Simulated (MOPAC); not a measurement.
# Si8H8 (SMILES [SiH]12[SiH]3[SiH]4[SiH]1[SiH]1[SiH]2[SiH]3[SiH]41): PM7

Wanted: a structure relaxation of Si8H8. 

The results are computed with MOPAC 23.2.5.

10 further runs of the same task are left out: 10 set aside as unsound or not needed.

## (1) The molecule

The species is Si8H8 (16 atoms), meant as a singlet with charge 0. As SMILES, `[SiH]12[SiH]3[SiH]4[SiH]1[SiH]1[SiH]2[SiH]3[SiH]41`. All atoms were displaced at random from a relaxed shape. The run starts from this shape.

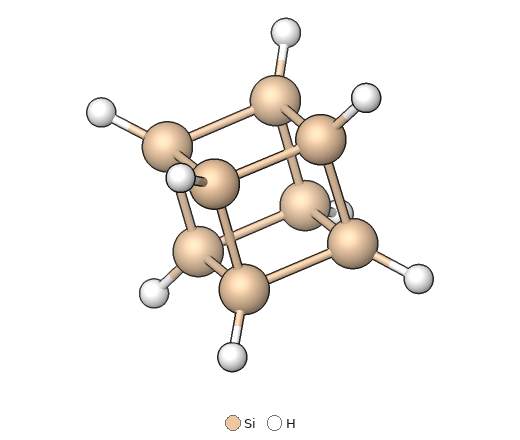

Viewed from a chosen angle; silicon light orange, hydrogen white.

## (2) A structure relaxation at PM7

h8si8.mop

```
PM7 CYCLES=300 DISP GRADIENTS BONDS GNORM=0.05 EF THREADS=1 AUX(PRECISION=6)
PM7 optimise

Si     1.897063 +1     0.732435 +1    -0.378886 +1
Si     1.125905 +1    -0.147041 +1     1.708970 +1
Si     0.144081 +1    -1.984992 +1     0.593203 +1
Si     0.877246 +1    -1.084310 +1    -1.512018 +1
Si    -1.142598 +1     0.150946 +1    -1.689278 +1
Si    -0.134947 +1     1.981342 +1    -0.571266 +1
Si    -0.854843 +1     1.096271 +1     1.507510 +1
Si    -1.878587 +1    -0.729755 +1     0.370650 +1
H      3.243403 +1     1.268760 +1    -0.645023 +1
H      1.985034 +1    -0.258752 +1     2.920496 +1
H      0.232728 +1    -3.410991 +1     0.990712 +1
H      1.496731 +1    -1.892062 +1    -2.594873 +1
H     -1.981098 +1     0.238519 +1    -2.927729 +1
H     -0.235227 +1     3.395143 +1    -0.988991 +1
H     -1.515526 +1     1.880884 +1     2.591272 +1
H     -3.243085 +1    -1.239631 +1     0.646716 +1
```

Started as:

```bash
$ mopac h8si8.mop
```

h8si8.out:

```text
MOPAC v23.2.5
PM7 CALCULATION RESULTS

 *  PM7        - The PM7 Hamiltonian to be used
 *  EF         - USE EF ROUTINE FOR MINIMUM SEARCH
 *  THREADS=1  - MULTI-THREADING NOT USED
 *  CYCLES=    - DO A MAXIMUM OF 300 STEPS
 *  GNORM      - EXIT WHEN GRADIENT NORM DROPS BELOW 0.050
 *  AUX        - OUTPUT AUXILIARY INFORMATION
 *  GRADIENTS  - ALL GRADIENTS TO BE PRINTED
 *  DISP       - PRINT DISPERSION AND HYDROGEN BOND ENERGIES
 *  BONDS      - FINAL BOND-ORDER MATRIX TO BE PRINTED
PM7 CYCLES=300 DISP GRADIENTS BONDS GNORM=0.05 EF THREADS=1 AUX(PRECISION=6)
 PM7 optimise

   ATOM   CHEMICAL          X               Y               Z
  NUMBER   SYMBOL      (ANGSTROMS)     (ANGSTROMS)     (ANGSTROMS)

     1      Si          1.89706300  *   0.73243500  *  -0.37888600  *
     2      Si          1.12590500  *  -0.14704100  *   1.70897000  *
     3      Si          0.14408100  *  -1.98499200  *   0.59320300  *
     4      Si          0.87724600  *  -1.08431000  *  -1.51201800  *
     5      Si         -1.14259800  *   0.15094600  *  -1.68927800  *
     6      Si         -0.13494700  *   1.98134200  *  -0.57126600  *
     7      Si         -0.85484300  *   1.09627100  *   1.50751000  *
     8      Si         -1.87858700  *  -0.72975500  *   0.37065000  *
     9       H          3.24340300  *   1.26876000  *  -0.64502300  *
    10       H          1.98503400  *  -0.25875200  *   2.92049600  *
    11       H          0.23272800  *  -3.41099100  *   0.99071200  *
    12       H          1.49673100  *  -1.89206200  *  -2.59487300  *
    13       H         -1.98109800  *   0.23851900  *  -2.92772900  *
    14       H         -0.23522700  *   3.39514300  *  -0.98899100  *
    15       H         -1.51552600  *   1.88088400  *   2.59127200  *
    16       H         -3.24308500  *  -1.23963100  *   0.64671600  *

          CARTESIAN COORDINATES

    NO.       ATOM           X           Y           Z

     1        Si          1.8971      0.7324     -0.3789
     2        Si          1.1259     -0.1470      1.7090
     3        Si          0.1441     -1.9850      0.5932
     4        Si          0.8772     -1.0843     -1.5120
     5        Si         -1.1426      0.1509     -1.6893
     6        Si         -0.1349      1.9813     -0.5713
     7        Si         -0.8548      1.0963      1.5075
     8        Si         -1.8786     -0.7298      0.3707
     9         H          3.2434      1.2688     -0.6450
    10         H          1.9850     -0.2588      2.9205
    11         H          0.2327     -3.4110      0.9907
    12         H          1.4967     -1.8921     -2.5949
    13         H         -1.9811      0.2385     -2.9277
    14         H         -0.2352      3.3951     -0.9890
    15         H         -1.5155      1.8809      2.5913
    16         H         -3.2431     -1.2396      0.6467

           Empirical Formula: H8 Si8  =    16 atoms

      MOLECULAR POINT GROUP   :   Ci

      RHF CALCULATION, NO. OF DOUBLY OCCUPIED LEVELS = 20

          Geometry optimization using EF

          DIAGONAL MATRIX USED AS START HESSIAN

 CYCLE:     1 TIME:   0.016 TIME LEFT:  2.00D  GRAD.:    80.132 HEAT:  132.7866
 CYCLE:     2 TIME:   0.016 TIME LEFT:  2.00D  GRAD.:    63.963 HEAT:  125.1100
 CYCLE:     3 TIME:   0.008 TIME LEFT:  2.00D  GRAD.:    85.164 HEAT:  124.2196
 CYCLE:     4 TIME:   0.016 TIME LEFT:  2.00D  GRAD.:    33.730 HEAT:  120.7495
 CYCLE:     5 TIME:   0.008 TIME LEFT:  2.00D  GRAD.:    31.661 HEAT:  120.6104
 CYCLE:     6 TIME:   0.016 TIME LEFT:  2.00D  GRAD.:    20.103 HEAT:  120.1477
 CYCLE:     7 TIME:   0.008 TIME LEFT:  2.00D  GRAD.:    18.476 HEAT:  120.0820
 CYCLE:     8 TIME:   0.016 TIME LEFT:  2.00D  GRAD.:     5.175 HEAT:  119.8584
 CYCLE:     9 TIME:   0.008 TIME LEFT:  2.00D  GRAD.:     6.169 HEAT:  119.8112
 CYCLE:    10 TIME:   0.016 TIME LEFT:  2.00D  GRAD.:     8.970 HEAT:  119.7162
 CYCLE:    11 TIME:   0.008 TIME LEFT:  2.00D  GRAD.:     5.335 HEAT:  119.6665
 CYCLE:    12 TIME:   0.023 TIME LEFT:  2.00D  GRAD.:     3.880 HEAT:  119.6468
 CYCLE:    13 TIME:   0.016 TIME LEFT:  2.00D  GRAD.:     2.502 HEAT:  119.6318
 CYCLE:    14 TIME:   0.008 TIME LEFT:  2.00D  GRAD.:     2.238 HEAT:  119.6198
 CYCLE:    15 TIME:   0.016 TIME LEFT:  2.00D  GRAD.:     2.443 HEAT:  119.6105
 CYCLE:    16 TIME:   0.008 TIME LEFT:  2.00D  GRAD.:     1.977 HEAT:  119.6006
 CYCLE:    17 TIME:   0.008 TIME LEFT:  2.00D  GRAD.:     1.208 HEAT:  119.5944
 CYCLE:    18 TIME:   0.016 TIME LEFT:  2.00D  GRAD.:     0.858 HEAT:  119.5921
 CYCLE:    19 TIME:   0.008 TIME LEFT:  2.00D  GRAD.:     0.814 HEAT:  119.5907
 CYCLE:    20 TIME:   0.008 TIME LEFT:  2.00D  GRAD.:     0.784 HEAT:  119.5889
 CYCLE:    21 TIME:   0.016 TIME LEFT:  2.00D  GRAD.:     0.597 HEAT:  119.5878
 CYCLE:    22 TIME:   0.016 TIME LEFT:  2.00D  GRAD.:     0.366 HEAT:  119.5873
 CYCLE:    23 TIME:   0.016 TIME LEFT:  2.00D  GRAD.:     0.252 HEAT:  119.5870
 CYCLE:    24 TIME:   0.008 TIME LEFT:  2.00D  GRAD.:     0.197 HEAT:  119.5868
 CYCLE:    25 TIME:   0.008 TIME LEFT:  2.00D  GRAD.:     0.153 HEAT:  119.5867
 CYCLE:    26 TIME:   0.016 TIME LEFT:  2.00D  GRAD.:     0.128 HEAT:  119.5867
 CYCLE:    27 TIME:   0.016 TIME LEFT:  2.00D  GRAD.:     0.116 HEAT:  119.5866
 CYCLE:    28 TIME:   0.008 TIME LEFT:  2.00D  GRAD.:     0.114 HEAT:  119.5866
 CYCLE:    29 TIME:   0.016 TIME LEFT:  2.00D  GRAD.:     0.108 HEAT:  119.5866
 CYCLE:    30 TIME:   0.008 TIME LEFT:  2.00D  GRAD.:     0.091 HEAT:  119.5866
 CYCLE:    31 TIME:   0.008 TIME LEFT:  2.00D  GRAD.:     0.065 HEAT:  119.5866
 CYCLE:    32 TIME:   0.016 TIME LEFT:  2.00D  GRAD.:     0.040 HEAT:  119.5865

     GRADIENT =  0.03951 IS LESS THAN CUTOFF =  0.05000

 -------------------------------------------------------------------------------
 PM7 CYCLES=300 DISP GRADIENTS BONDS GNORM=0.05 EF THREADS=1 AUX(PRECISION=6)
 PM7 optimise

     GEOMETRY OPTIMISED USING EIGENVECTOR FOLLOWING (EF).
     SCF FIELD WAS ACHIEVED

                              PM7 CALCULATION

          FINAL HEAT OF FORMATION =        119.58655 KCAL/MOL =     500.35011 KJ/MOL

          TOTAL ENERGY            =     -21099.15796 KCAL/MOL = ELECTRONIC ENERGY + CORE-CORE REPULSION
          ENERGY OF ATOMS         =      21218.95246 KCAL/MOL
                              SUM =        119.79450 KCAL/MOL
          DISPERSION ENERGY       =         -0.20795 KCAL/MOL
                              SUM =        119.58655 KCAL/MOL = FINAL HEAT OF FORMATION

          TOTAL ENERGY            =       -914.94609 EV
          ELECTRONIC ENERGY       =      -4012.64955 EV
          CORE-CORE REPULSION     =       3097.70346 EV
          COSMO AREA              =        222.12 SQUARE ANGSTROMS
          COSMO VOLUME            =        279.44 CUBIC ANGSTROMS

          GRADIENT NORM           =          0.03951          =       0.00988 PER ATOM
          IONIZATION POTENTIAL    =          9.906156 EV
          HOMO LUMO ENERGIES (EV) =         -9.906 -1.196
          NO. OF FILLED LEVELS    =         20
          MOLECULAR WEIGHT        =        232.7472         POINT GROUP:  Oh

          MOLECULAR DIMENSIONS (Angstroms)

            Atom       Atom       Distance
            H    16    H     9     6.88853
            H    15    H    12     6.49442
            H    10    H    13     5.62431

          SCF CALCULATIONS        =         34

          WALL-CLOCK TIME         =      0.391 SECONDS
          COMPUTATION TIME        =      0.389 SECONDS

       FINAL  POINT  AND  DERIVATIVES

   PARAMETER     ATOM    TYPE            VALUE        GRADIENT
      1          1 Si    CARTESIAN X     1.824778      0.012963  KCAL/ANGSTROM
      2          1 Si    CARTESIAN Y     0.709053     -0.005043  KCAL/ANGSTROM
      3          1 Si    CARTESIAN Z    -0.361405     -0.002077  KCAL/ANGSTROM
      4          2 Si    CARTESIAN X     1.109761      0.006392  KCAL/ANGSTROM
      5          2 Si    CARTESIAN Y    -0.138520     -0.013447  KCAL/ANGSTROM
      6          2 Si    CARTESIAN Z     1.648361     -0.006028  KCAL/ANGSTROM
      7          3 Si    CARTESIAN X     0.130905      0.002719  KCAL/ANGSTROM
      8          3 Si    CARTESIAN Y    -1.903902      0.003790  KCAL/ANGSTROM
      9          3 Si    CARTESIAN Z     0.555786     -0.003359  KCAL/ANGSTROM
     10          4 Si    CARTESIAN X     0.845941     -0.014572  KCAL/ANGSTROM
     11          4 Si    CARTESIAN Y    -1.056388     -0.001250  KCAL/ANGSTROM
     12          4 Si    CARTESIAN Z    -1.454058     -0.005611  KCAL/ANGSTROM
     13          5 Si    CARTESIAN X    -1.103323      0.006186  KCAL/ANGSTROM
     14          5 Si    CARTESIAN Y     0.140936      0.008573  KCAL/ANGSTROM
     15          5 Si    CARTESIAN Z    -1.642625      0.002137  KCAL/ANGSTROM
     16          6 Si    CARTESIAN X    -0.124597     -0.013098  KCAL/ANGSTROM
     17          6 Si    CARTESIAN Y     1.906354     -0.004387  KCAL/ANGSTROM
     18          6 Si    CARTESIAN Z    -0.549812      0.004652  KCAL/ANGSTROM
     19          7 Si    CARTESIAN X    -0.839665      0.002227  KCAL/ANGSTROM
     20          7 Si    CARTESIAN Y     1.058728     -0.000032  KCAL/ANGSTROM
     21          7 Si    CARTESIAN Z     1.459899      0.003303  KCAL/ANGSTROM
     22          8 Si    CARTESIAN X    -1.818428     -0.006544  KCAL/ANGSTROM
     23          8 Si    CARTESIAN Y    -0.706638      0.005596  KCAL/ANGSTROM
     24          8 Si    CARTESIAN Z     0.367094      0.001002  KCAL/ANGSTROM
     25          9  H    CARTESIAN X     3.159085      0.003838  KCAL/ANGSTROM
     26          9  H    CARTESIAN Y     1.227943      0.006760  KCAL/ANGSTROM
     27          9  H    CARTESIAN Z    -0.628360      0.000191  KCAL/ANGSTROM
     28         10  H    CARTESIAN X     1.920551      0.003822  KCAL/ANGSTROM
     29         10  H    CARTESIAN Y    -0.240758      0.003389  KCAL/ANGSTROM
     30         10  H    CARTESIAN Z     2.853801      0.001324  KCAL/ANGSTROM
     31         11  H    CARTESIAN X     0.224110     -0.009351  KCAL/ANGSTROM
     32         11  H    CARTESIAN Y    -3.299659     -0.002285  KCAL/ANGSTROM
     33         11  H    CARTESIAN Z     0.960834      0.008317  KCAL/ANGSTROM
     34         12  H    CARTESIAN X     1.463126     -0.000181  KCAL/ANGSTROM
     35         12  H    CARTESIAN Y    -1.831283      0.002307  KCAL/ANGSTROM
     36         12  H    CARTESIAN Z    -2.521473      0.004688  KCAL/ANGSTROM
     37         13  H    CARTESIAN X    -1.913807      0.000106  KCAL/ANGSTROM
     38         13  H    CARTESIAN Y     0.243290     -0.000828  KCAL/ANGSTROM
     39         13  H    CARTESIAN Z    -2.848195     -0.000041  KCAL/ANGSTROM
     40         14  H    CARTESIAN X    -0.217957      0.007400  KCAL/ANGSTROM
     41         14  H    CARTESIAN Y     3.301987      0.001020  KCAL/ANGSTROM
     42         14  H    CARTESIAN Z    -0.955166     -0.007057  KCAL/ANGSTROM
     43         15  H    CARTESIAN X    -1.457337     -0.001193  KCAL/ANGSTROM
     44         15  H    CARTESIAN Y     1.833450      0.000220  KCAL/ANGSTROM
     45         15  H    CARTESIAN Z     2.527214     -0.000072  KCAL/ANGSTROM
     46         16  H    CARTESIAN X    -3.152867     -0.000713  KCAL/ANGSTROM
     47         16  H    CARTESIAN Y    -1.225267     -0.004381  KCAL/ANGSTROM
     48         16  H    CARTESIAN Z     0.633736     -0.001367  KCAL/ANGSTROM

   ATOM   CHEMICAL          X               Y               Z
  NUMBER   SYMBOL      (ANGSTROMS)     (ANGSTROMS)     (ANGSTROMS)

     1      Si          1.82477835  *   0.70905293  *  -0.36140515  *
     2      Si          1.10976113  *  -0.13851975  *   1.64836059  *
     3      Si          0.13090537  *  -1.90390222  *   0.55578573  *
     4      Si          0.84594118  *  -1.05638752  *  -1.45405803  *
     5      Si         -1.10332306  *   0.14093599  *  -1.64262545  *
     6      Si         -0.12459667  *   1.90635444  *  -0.54981213  *
     7      Si         -0.83966464  *   1.05872759  *   1.45989874  *
     8      Si         -1.81842752  *  -0.70663820  *   0.36709371  *
     9       H          3.15908529  *   1.22794261  *  -0.62836037  *
    10       H          1.92055127  *  -0.24075773  *   2.85380061  *
    11       H          0.22410999  *  -3.29965851  *   0.96083352  *
    12       H          1.46312553  *  -1.83128325  *  -2.52147333  *
    13       H         -1.91380717  *   0.24328994  *  -2.84819543  *
    14       H         -0.21795717  *   3.30198673  *  -0.95516563  *
    15       H         -1.45733658  *   1.83345027  *   2.52721404  *
    16       H         -3.15286682  *  -1.22526653  *   0.63373575  *

                             CARTESIAN COORDINATES

   1   Si        1.824778346     0.709052931    -0.361405150
   2   Si        1.109761134    -0.138519750     1.648360593
   3   Si        0.130905368    -1.903902223     0.555785730
   4   Si        0.845941177    -1.056387515    -1.454058034
   5   Si       -1.103323062     0.140935990    -1.642625452
   6   Si       -0.124596669     1.906354436    -0.549812134
   7   Si       -0.839664640     1.058727595     1.459898743
   8   Si       -1.818427517    -0.706638200     0.367093708
   9    H        3.159085288     1.227942611    -0.628360366
  10    H        1.920551270    -0.240757731     2.853800608
  11    H        0.224109989    -3.299658511     0.960833523
  12    H        1.463125532    -1.831283245    -2.521473332
  13    H       -1.913807169     0.243289941    -2.848195425
  14    H       -0.217957170     3.301986734    -0.955165630
  15    H       -1.457336576     1.833450271     2.527214037
  16    H       -3.152866823    -1.225266534     0.633735751

           Empirical Formula: H8 Si8  =    16 atoms

      MOLECULAR POINT GROUP   :   Oh

                  EIGENVALUES
 -29.48710 -18.41896 -18.41866 -18.41840 -14.60424 -14.60405 -14.60387 -14.07382
 -13.71161 -12.89789 -12.89767 -12.89760 -11.63546 -11.63545  -9.91763  -9.91748
  -9.91736  -9.90694  -9.90654  -9.90616  -1.19638  -1.19630  -1.19619  -0.64063
  -0.64057  -0.26852  -0.26808  -0.26786   2.02336   2.02353   2.02376   2.80653
   2.98138   4.46103   4.46117   4.46128   6.71969   6.71985   6.71987   9.42585
  14.19044  14.67823  14.67829  17.22572  17.22607  17.22626  19.08343  19.08363
  19.15903  19.15942  19.15958  20.47046  20.47055  20.47061  20.68287  20.68292
  20.68297  20.70779  20.70792  20.70800  21.22346  21.22356  21.22364  21.36220
  21.36233  21.36242  21.59979  21.59996  21.60030  22.76359  22.76363  22.79094
  22.79098  22.79104  23.52599  23.52604  23.52613  23.67145  24.07732  24.07736

              NET ATOMIC CHARGES AND DIPOLE CONTRIBUTIONS

  ATOM NO.   TYPE          CHARGE      No. of ELECS.   s-Pop       p-Pop       d-Pop
    1         Si          -0.071602        4.0716     0.84232     3.11043     0.11884
    2         Si          -0.071585        4.0716     0.84233     3.11041     0.11885
    3         Si          -0.071577        4.0716     0.84232     3.11040     0.11885
    4         Si          -0.071569        4.0716     0.84233     3.11039     0.11885
    5         Si          -0.071587        4.0716     0.84232     3.11042     0.11885
    6         Si          -0.071567        4.0716     0.84233     3.11039     0.11885
    7         Si          -0.071573        4.0716     0.84233     3.11040     0.11885
    8         Si          -0.071603        4.0716     0.84232     3.11044     0.11885
    9          H           0.071579        0.9284     0.92842
   10          H           0.071585        0.9284     0.92841
   11          H           0.071588        0.9284     0.92841
   12          H           0.071581        0.9284     0.92842
   13          H           0.071582        0.9284     0.92842
   14          H           0.071586        0.9284     0.92841
   15          H           0.071583        0.9284     0.92842
   16          H           0.071580        0.9284     0.92842
 DIPOLE           X         Y         Z       TOTAL
 POINT-CHG.    -0.000     0.000    -0.000     0.000
 HYBRID         0.000    -0.000     0.001     0.001
 SUM            0.000    -0.000     0.000     0.000

          ATOMIC ORBITAL ELECTRON POPULATIONS

     Atom    s        px        py        pz      x^2-y^2     xz        z^2       yz        xy
    1 Si   0.84232   1.01891   1.04410   1.04743   0.02707   0.02351   0.02175   0.01831   0.02820
    2 Si   0.84233   1.03761   1.04844   1.02436   0.01892   0.03017   0.02748   0.02229   0.01999
    3 Si   0.84232   1.04841   1.01613   1.04587   0.02930   0.01665   0.02152   0.02671   0.02466
    4 Si   0.84233   1.04223   1.03858   1.02958   0.01940   0.02446   0.02444   0.02791   0.02265
    5 Si   0.84232   1.03764   1.04841   1.02437   0.01891   0.03017   0.02748   0.02229   0.01999
    6 Si   0.84233   1.04842   1.01613   1.04584   0.02930   0.01665   0.02151   0.02672   0.02466
    7 Si   0.84233   1.04220   1.03859   1.02961   0.01940   0.02446   0.02444   0.02790   0.02265
    8 Si   0.84232   1.01891   1.04414   1.04739   0.02708   0.02351   0.02175   0.01831   0.02819
    9  H   0.92842
   10  H   0.92841
   11  H   0.92841
   12  H   0.92842
   13  H   0.92842
   14  H   0.92841
   15  H   0.92842
   16  H   0.92842

          BONDING CONTRIBUTION OF EACH M.O.

  2.4018  2.2259  2.2259  2.2259  2.0336  2.0336  2.0336  2.0202  2.0185  2.0254
  2.0254  2.0254  1.9043  1.9043  1.8953  1.8953  1.8953  1.9721  1.9721  1.9720
 -2.0158 -2.0158 -2.0158 -2.0417 -2.0417 -1.7938 -1.7938 -1.7938 -1.8347 -1.8347
 -1.8347 -1.8805 -1.5946 -1.7517 -1.7518 -1.7518 -1.6602 -1.6602 -1.6602 -1.6735
 -0.4665 -0.0579 -0.0579 -0.0870 -0.0870 -0.0870 -0.0268 -0.0268 -0.2305 -0.2306
 -0.2306 -0.0564 -0.0564 -0.0564 -0.0193 -0.0193 -0.0193 -0.1159 -0.1159 -0.1159
 -0.1320 -0.1320 -0.1320 -0.2077 -0.2077 -0.2077 -0.1068 -0.1068 -0.1068 -0.1037
 -0.1037 -0.0579 -0.0579 -0.0578 -0.0824 -0.0824 -0.0824 -0.1036 -0.0351 -0.0351

            (VALENCIES)   BOND ORDERS

     1 Si     (4.093)     2 Si 0.982     4 Si 0.982     6 Si 0.982     9  H 0.977     3 Si 0.048     5 Si 0.048
                          7 Si 0.048     8 Si 0.012

     2 Si     (4.093)     1 Si 0.982     3 Si 0.982     7 Si 0.982    10  H 0.977     6 Si 0.048     4 Si 0.048
                          8 Si 0.048     5 Si 0.012

     3 Si     (4.093)     2 Si 0.982     4 Si 0.982     8 Si 0.982    11  H 0.977     7 Si 0.048     1 Si 0.048
                          5 Si 0.048     6 Si 0.012

     4 Si     (4.093)     1 Si 0.982     3 Si 0.982     5 Si 0.982    12  H 0.977     2 Si 0.048     8 Si 0.048
[... 25 lines of this table left out ...]

    15  H     (0.995)     7 Si 0.977

    16  H     (0.995)     8 Si 0.977

 *                    *
 * JOB ENDED NORMALLY *
 *                    *

 TOTAL JOB TIME:             0.40 SECONDS

 == MOPAC DONE ==
```

It took 0.42 s on 1 thread of Intel Xeon 6975P-C (Granite Rapids), shared host.

The path in brief:

| step | energy from the first frame kept (eV) | largest force (eV/Å) |
| --- | --- | --- |
| 0 | 0.0000 | 1.3322 |
| 2 | -0.3715 | 1.5679 |
| 4 | -0.5280 | 0.5031 |
| 6 | -0.5509 | 0.4045 |
| 8 | -0.5627 | 0.1025 |
| 10 | -0.5689 | 0.1304 |
| 12 | -0.5704 | 0.0438 |
| 14 | -0.5714 | 0.0495 |
| 16 | -0.5721 | 0.0218 |
| 18 | -0.5722 | 0.0131 |
| 20 | -0.5724 | 0.0129 |
| 22 | -0.5724 | 0.0040 |
| 24 | -0.5724 | 0.0029 |
| 26 | -0.5724 | 0.0021 |
| 28 | -0.5724 | 0.0028 |
| 30 | -0.5724 | 0.0015 |
| 31 | -0.5724 | 0.0007 |

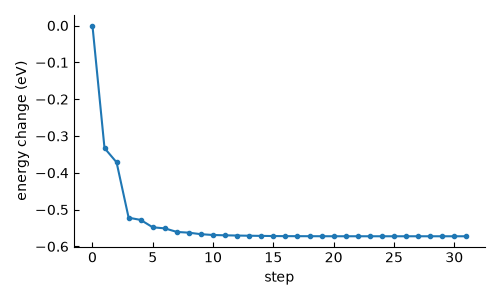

Energy along the run.

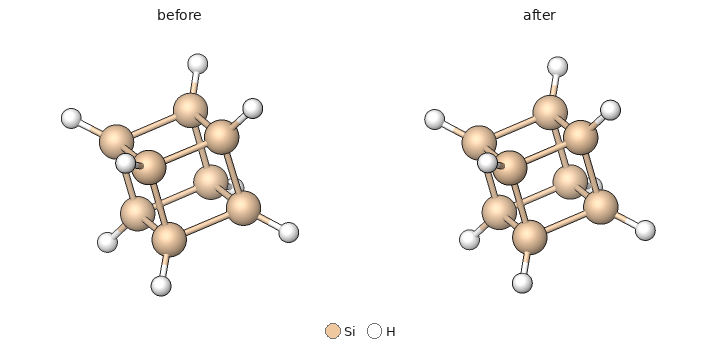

Before and after, at one scale.

After the run. Some bond lengths: Si1–Si2 2.295 Å, Si2–Si3 2.295 Å, Si1–Si4 2.295 Å, Si3–Si4 2.295 Å, Si4–Si5 2.295 Å, Si1–Si6 2.295 Å, Si5–Si6 2.295 Å, Si2–Si7 2.295 Å, Si6–Si7 2.295 Å, Si3–Si8 2.295 Å, Si5–Si8 2.295 Å, Si7–Si8 2.295 Å, Si1–H9 1.456 Å, Si2–H10 1.456 Å, Si3–H11 1.456 Å, Si4–H12 1.456 Å. Some angles: Si1–Si2–Si3 90.0°, Si1–Si2–Si7 90.0°, Si3–Si2–Si7 90.0°, Si2–Si1–Si4 90.0°, Si2–Si1–Si6 90.0°, Si4–Si1–Si6 90.0°, Si2–Si3–Si4 90.0°, Si2–Si3–Si8 90.0°, Si4–Si3–Si8 90.0°, Si1–Si4–Si3 90.0°.

## (3) Summary of results

At PM7:

| quantity | value |
| --- | --- |
| total energy at the end | -33.62365 Eh |
| dipole moment | 0.00 D |
| HOMO energy | -9.91 eV |
| LUMO energy | -1.20 eV |
| HOMO–LUMO gap | 8.71 eV |
| dispersion energy | -0.87 kJ/mol |
| heat of formation | 119.6 kcal/mol |

**Reading.** At the final geometry: Some bond lengths: Si1–Si2 2.295 Å, Si2–Si3 2.295 Å, Si1–Si4 2.295 Å, Si3–Si4 2.295 Å, Si4–Si5 2.295 Å, Si1–Si6 2.295 Å, Si5–Si6 2.295 Å, Si2–Si7 2.295 Å, Si6–Si7 2.295 Å, Si3–Si8 2.295 Å, Si5–Si8 2.295 Å, Si7–Si8 2.295 Å, Si1–H9 1.456 Å, Si2–H10 1.456 Å, Si3–H11 1.456 Å, Si4–H12 1.456 Å. Some angles: Si1–Si2–Si3 90.0°, Si1–Si2–Si7 90.0°, Si3–Si2–Si7 90.0°, Si2–Si1–Si4 90.0°, Si2–Si1–Si6 90.0°, Si4–Si1–Si6 90.0°, Si2–Si3–Si4 90.0°, Si2–Si3–Si8 90.0°, Si4–Si3–Si8 90.0°, Si1–Si4–Si3 90.0°. The optimisation took 31 steps and changed the energy by -0.572 eV.
